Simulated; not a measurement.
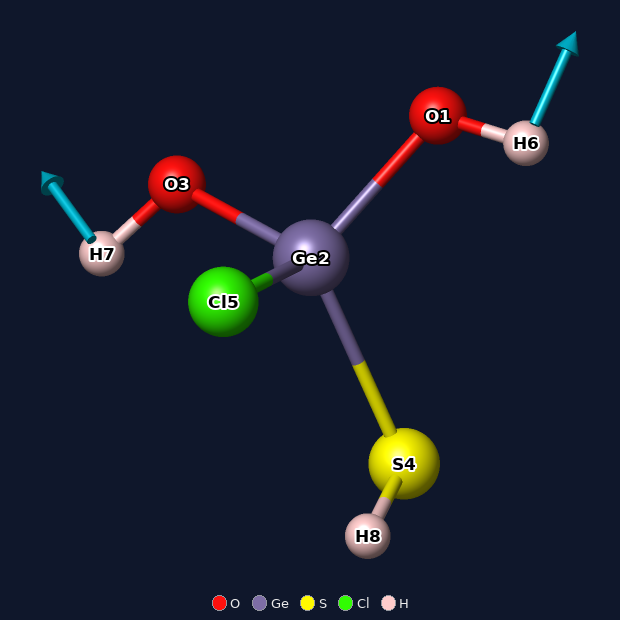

The arrows show one normal mode. Harmonic vibrations computed with RKS PBE0-D4/def2-TZVP at a stationary point of the same level.

**Describe the motion.**

Mostly Ge–O–H bending.

**Estimate its harmonic wavenumber.**

962 cm⁻¹; it is mode 15 of 18 counted from the lowest.

Timing: the PBE0-D4/def2-TZVP vibrational analysis behind this (8 atoms in its input) took 2.7 min on 4 threads of Arm Neoverse V1. The host was shared, so the time is rough. The program was a development build.
